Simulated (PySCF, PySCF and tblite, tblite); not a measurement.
# C7H8F+: a path driven as rotation about a bond, and NMR exchange, part 2 of 2

PySCF and tblite. Atoms count from 0. Earlier steps stand in the parts before.

### 7 Shieldings, saddle of leg 1: CAM-B3LYP/pcSseg-1

What the job is given:

```
{"job": {"kind": "nmr", "xc": "CAM-B3LYP", "basis": "pcSseg-1", "pop": false}, "charge": 1, "multiplicity": 1}
C     -2.192527     1.978445    -0.073202
C     -1.590154     0.922349    -0.053628
C     -0.877713    -0.251004    -0.093520
C     -1.250949    -1.422400     0.649435
C      0.275308    -0.304304    -1.036953
F     -0.156394    -0.739195    -2.243722
C      1.538332     0.006214    -0.798778
C      2.064948     0.495313     0.498376
H     -2.728315     2.890471    -0.080388
H     -2.047181    -1.259822     1.372962
H     -0.372796    -1.908296     1.092009
H     -1.577665    -2.178297    -0.087520
H      2.242716    -0.105091    -1.611778
H      1.288679     0.606271     1.252150
H      2.553437     1.457330     0.349519
H      2.830272    -0.187986     0.865039
```

Standard output:

```text
coarse grid: 13648 points
cycle   1  E = -370.5810111502  dE =  1.636e+00  |g| = 6.704e-01  |ddm| = 3.766e+00
cycle   2  E = -370.5146027585  dE =  6.641e-02  |g| = 9.308e-01  |ddm| = 1.555e+00
cycle   3  E = -370.6814112934  dE = -1.668e-01  |g| = 1.208e-01  |ddm| = 8.062e-01
cycle   4  E = -370.6835792730  dE = -2.168e-03  |g| = 8.246e-02  |ddm| = 1.380e-01
cycle   5  E = -370.6852604627  dE = -1.681e-03  |g| = 1.411e-02  |ddm| = 6.235e-02
cycle   6  E = -370.6853063067  dE = -4.584e-05  |g| = 4.170e-03  |ddm| = 1.647e-02
cycle   7  E = -370.6853120647  dE = -5.758e-06  |g| = 1.490e-03  |ddm| = 5.858e-03
final grid: 133040 points
cycle   8  E = -370.7567601327  dE = -3.128e-05  |g| = 5.946e-03  |ddm| = 2.727e-02
cycle   9  E = -370.7567580842  dE =  2.049e-06  |g| = 7.291e-03  |ddm| = 9.933e-03
cycle  10  E = -370.7567671343  dE = -9.050e-06  |g| = 7.470e-04  |ddm| = 5.543e-03
cycle  11  E = -370.7567672488  dE = -1.144e-07  |g| = 1.539e-04  |ddm| = 6.454e-04
cycle  12  E = -370.7567672631  dE = -1.432e-08  |g| = 7.128e-05  |ddm| = 2.894e-04
cycle  13  E = -370.7567672660  dE = -2.888e-09  |g| = 4.194e-05  |ddm| = 1.188e-04
cycle  14  E = -370.7567672671  dE = -1.140e-09  |g| = 2.535e-05  |ddm| = 8.330e-05
cycle  15  E = -370.7567672675  dE = -4.120e-10  |g| = 6.314e-06  |ddm| = 4.152e-05
converged SCF energy = -370.7567672675

GIAO shielding tensors (ppm)
atom      isotropic    diamagn.    paramagn.     s11        s22        s33       span
  0 C      -83.123     256.211    -339.335   -237.393    -45.453     33.475    270.868
  1 C       78.373     254.631    -176.258    -22.957     -6.625    264.699    287.655
  2 C     -113.583     258.445    -372.028   -317.515   -173.153    149.919    467.434
  3 C      129.032     247.037    -118.005     68.084    155.996    163.015     94.931
  4 C       32.458     252.249    -219.791    -65.217     67.818     94.773    159.990
  5 F      248.588     474.698    -226.110    131.398    301.766    312.600    181.202
  6 C       54.628     260.423    -205.796    -43.911     44.436    163.357    207.268
  7 C      173.194     249.440     -76.245    159.005    179.215    181.363     22.359
  8 H       18.026      31.844     -13.817      7.597     22.933     23.549     15.952
  9 H       27.276      26.686       0.590     24.144     26.313     31.371      7.227
 10 H       26.877      27.717      -0.840     24.058     26.956     29.618      5.560
 11 H       27.128      24.601       2.526     23.802     25.797     31.784      7.982
 12 H       25.124      29.253      -4.129     23.160     24.917     27.296      4.136
 13 H       30.701      32.700      -1.999     26.227     31.414     34.463      8.236
 14 H       29.395      27.823       1.572     25.398     26.434     36.353     10.955
 15 H       29.417      27.732       1.686     25.459     26.531     36.261     10.802
```

Run time: 21 s. Hardware: 1 thread of Intel Xeon 6975P-C, shared host; peak memory 0.89 GiB.

Key values: HOMO -13.22 eV, LUMO -8.63 eV.

### 8 Shieldings, end: CAM-B3LYP/pcSseg-1

What the job is given:

```
{"job": {"kind": "nmr", "xc": "CAM-B3LYP", "basis": "pcSseg-1", "pop": false}, "charge": 1, "multiplicity": 1}
C     -3.157387     0.947770    -1.078313
C     -2.092987     0.568765    -0.644044
C     -0.862558     0.144694    -0.156158
C     -0.844417    -0.783838     0.977850
C      0.292012     0.648270    -0.796307
F      0.050612     1.486329    -1.813049
C      1.617680     0.409522    -0.531940
C      2.197402    -0.445497     0.496453
H     -4.088479     1.274563    -1.451498
H     -0.295145    -0.354112     1.820424
H     -0.318852    -1.706275     0.714998
H     -1.854763    -1.028181     1.298558
H      2.300318     0.939721    -1.189357
H      1.879331    -0.135171     1.496882
H      3.282839    -0.428654     0.452480
H      1.854946    -1.479995     0.392753
```

Standard output:

```text
coarse grid: 13648 points
cycle   1  E = -370.6307885952  dE =  1.640e+00  |g| = 6.305e-01  |ddm| = 3.818e+00
cycle   2  E = -370.5804887513  dE =  5.030e-02  |g| = 8.580e-01  |ddm| = 1.364e+00
cycle   3  E = -370.7157894722  dE = -1.353e-01  |g| = 1.025e-01  |ddm| = 7.444e-01
cycle   4  E = -370.7171587818  dE = -1.369e-03  |g| = 7.071e-02  |ddm| = 1.198e-01
cycle   5  E = -370.7183353463  dE = -1.177e-03  |g| = 1.505e-02  |ddm| = 5.624e-02
cycle   6  E = -370.7183836805  dE = -4.833e-05  |g| = 4.631e-03  |ddm| = 1.668e-02
cycle   7  E = -370.7183895757  dE = -5.895e-06  |g| = 1.362e-03  |ddm| = 6.098e-03
final grid: 133040 points
cycle   8  E = -370.7895369172  dE = -3.534e-05  |g| = 5.069e-03  |ddm| = 4.314e-02
cycle   9  E = -370.7895364136  dE =  5.036e-07  |g| = 5.634e-03  |ddm| = 9.395e-03
cycle  10  E = -370.7895425489  dE = -6.135e-06  |g| = 7.487e-04  |ddm| = 4.625e-03
cycle  11  E = -370.7895426663  dE = -1.174e-07  |g| = 1.828e-04  |ddm| = 7.603e-04
cycle  12  E = -370.7895426752  dE = -8.832e-09  |g| = 9.193e-05  |ddm| = 3.248e-04
cycle  13  E = -370.7895426776  dE = -2.441e-09  |g| = 3.841e-05  |ddm| = 1.075e-04
cycle  14  E = -370.7895426782  dE = -5.634e-10  |g| = 1.882e-05  |ddm| = 5.265e-05
converged SCF energy = -370.7895426782

GIAO shielding tensors (ppm)
atom      isotropic    diamagn.    paramagn.     s11        s22        s33       span
  0 C      -10.953     256.253    -267.207    -41.058    -13.890     22.089     63.147
  1 C       91.064     249.832    -158.768     -4.424      0.190    277.425    281.849
  2 C      -26.089     264.403    -290.493   -149.197    -73.866    144.796    293.993
  3 C      148.592     248.158     -99.567    118.241    162.721    164.812     46.571
  4 C        5.880     248.785    -242.905    -93.179     27.680     83.139    176.317
  5 F      269.359     473.865    -204.507    196.124    295.139    316.813    120.689
  6 C      -19.993     260.067    -280.060   -135.666    -73.955    149.642    285.309
  7 C      157.472     252.226     -94.754    133.920    161.092    177.405     43.486
  8 H       22.592      31.710      -9.118     20.543     23.181     24.052      3.509
  9 H       28.800      29.349      -0.549     25.059     27.942     33.400      8.342
 10 H       28.795      29.354      -0.559     25.048     27.945     33.393      8.345
 11 H       27.843      27.085       0.757     23.334     28.002     32.192      8.858
 12 H       22.242      28.818      -6.577     18.129     20.459     28.136     10.007
 13 H       28.920      30.128      -1.207     24.865     28.119     33.777      8.912
 14 H       28.045      25.886       2.159     23.720     26.390     34.025     10.306
 15 H       28.920      30.135      -1.215     24.864     28.117     33.777      8.913
```

It took 20 s on 1 thread of Intel Xeon 6975P-C, shared host; peak memory 0.89 GiB.

Key values: HOMO -14.00 eV, LUMO -8.02 eV.

### 9 The path in numbers

What the job is given:

```
{"job": {"smiles": "C#C[C+](C)/C(F)=C\\C", "charge": 1, "mult": 1, "motion": "rotation", "what": "allyl or dienyl ion", "atoms": [4, 2], "drives": [{"terms": [["t", [5, 4, 2, 1], 0.25], ["t", [5, 4, 2, 3], 0.25], ["t", [6, 4, 2, 1], 0.25], ["t", [6, 4, 2, 3], 0.25]], "by": 180, "n": 12}], "study": "path", "level": {"kind": "nmr", "xc": "CAM-B3LYP", "basis": "pcSseg-1"}, "fields": [250, 300, 360], "first": 1, "seed": 412, "kind": "path"}, "charge": 1, "multiplicity": 1}
C     -1.548809     1.748079     1.013502
C     -1.106403     0.724373     0.543969
C     -0.769537    -0.520972     0.025722
C     -1.822011    -1.538010    -0.040928
C      0.522880    -0.847640    -0.433599
F      0.624358    -2.105520    -0.894602
C      1.676162    -0.107315    -0.487169
C      1.910992     1.264549    -0.076716
H     -1.891009     2.660057     1.417911
H     -2.775394    -1.178047     0.334225
H     -1.510127    -2.431141     0.512345
H     -1.929610    -1.894090    -1.071692
H      2.529293    -0.639487    -0.900274
H      1.042626     1.766672     0.334432
H      2.302930     1.825565    -0.931870
H      2.736060     1.281872     0.643334
```

Standard output:

```text
stationary points (kcal/mol above the start)
  n  kind          group   xTB      DFT    lowest mode
  0  minimum      Cs       0.00     0.00      51.9
  1  saddle       C1      21.66    23.62    -384.0
  2  minimum      Cs       2.50     3.01      61.6

GFN2-xTB energies: T/K, barrier G, reaction G (kcal/mol), k forward, k back (1/s)
 150.00    20.88     3.05   2.35e-18   6.48e-14
 200.00    20.90     3.12   1.21e-10   3.09e-07
 250.00    20.92     3.19   5.34e-06    0.00327
 298.15    20.95     3.25     0.0055       1.33
 350.00    20.98     3.31       1.16        136
 400.00    21.01     3.37       55.2   3.84e+03
 500.00    21.09     3.48   1.26e+04   4.16e+05

CAM-B3LYP/pcSseg-1 + D3(BJ) energies: T/K, barrier G, reaction G (kcal/mol), k forward, k back (1/s)
 150.00    22.84     3.56   3.34e-21   5.09e-16
 200.00    22.86     3.63   8.83e-13   8.17e-09
 250.00    22.88     3.70   1.05e-07   0.000179
 298.15    22.90     3.76   0.000203      0.116
 350.00    22.93     3.82       0.07       17.1
 400.00    22.97     3.88       4.73        623
 500.00    23.05     3.99   1.76e+03   9.72e+04
```

Barriers by level (kcal/mol; entropies in cal/(mol K)). Zero-point and thermal terms come from xTB in every row. ΔG‡ leaves symmetry out; the rate counts equivalent paths (a factor of 2); effective ΔG‡, where given, is the barrier that would give that rate by Eyring's equation alone:

```
                      level    ΔE‡  with zero-point    ΔH‡   ΔS‡  ΔG‡ (298 K)  ΔE of reaction  k at 298 K (1/s)  effective ΔG‡
                   GFN2-xTB  21.66            20.81  20.59  -1.2        20.95            2.50            0.0055          20.54
CAM-B3LYP/pcSseg-1 + D3(BJ)  23.62            22.76  22.55  -1.2        22.90            3.01            0.0002          22.49
```

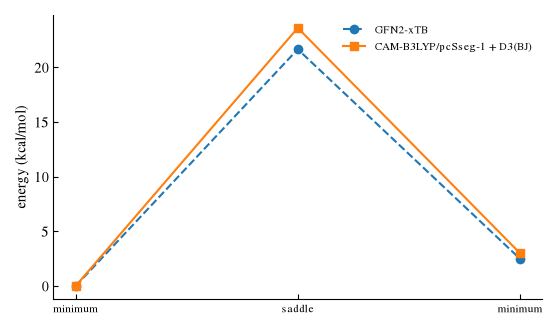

The xTB stationary points, at both levels.

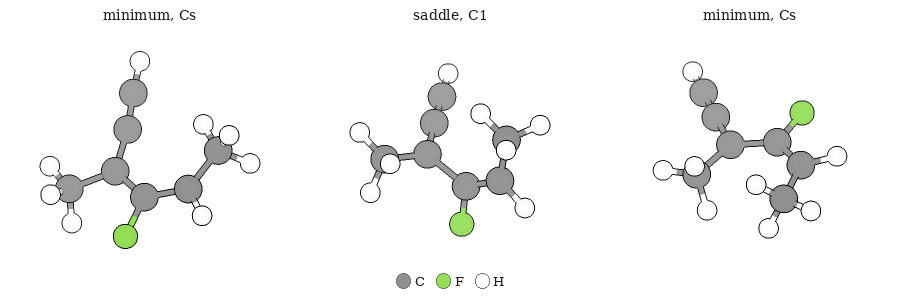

The stationary points in order.

Sites that the driver pairs across this motion, and where their lines would merge (no couplings; faster rotations or exchange between molecules can average them sooner):

```
 nucleus                            sites: shielding (ppm)  proton frequency (MHz)  spread (Hz)  coalescence (K)  lines at 298 K
$^{13}$C                          C0: 2.8; C0 (end): -11.0                     360         1243        not given               –
$^{19}$F                        F5: 271.0; F5 (end): 269.4                     360          568        not given               –
$^{13}$C                        C2: -31.4; C2 (end): -26.1                     360          480        not given               –
$^{13}$C                            C4: 9.1; C4 (end): 5.9                     360          289        not given               –
$^{13}$C                          C1: 94.3; C1 (end): 91.1                     360          289        not given               –
$^{13}$C                        C3: 145.4; C3 (end): 148.6                     360          287        not given               –
 $^{1}$H                        H8: 23.36; H8 (end): 22.59                     360          278        not given               –
 $^{1}$H  H13, H14, H15: 28.06; H13, H14, H15 (end): 28.63                     360          206        not given               –
```

A dash: the driver gave no coalescence for this row (it judged the minor form too scarce).

Rows that set an atom against itself at the end compare its shielding in the two forms.

### 10 Summary of results

The summary covers parts 1 to 2.

| quantity | value |
| --- | --- |
| barrier (CAM-B3LYP/pcSseg-1 + D3(BJ)) | ΔE‡ 23.6, ΔG‡(298 K) 22.9 kcal/mol |
| barrier (GFN2-xTB) | ΔE‡ 21.7 kcal/mol |
| rate at 298 K | 0.0002 s⁻¹ |
| end of the path | 3.0 kcal/mol from the start |
| stages that failed or stayed incomplete | 1 |

What this shows: DFT puts the top 23.6 kcal/mol above the start (xTB: 21.7); the rate from the DFT barrier is 0.0002 s⁻¹ at 298 K. An error of 1.4 kcal/mol changes that rate tenfold.
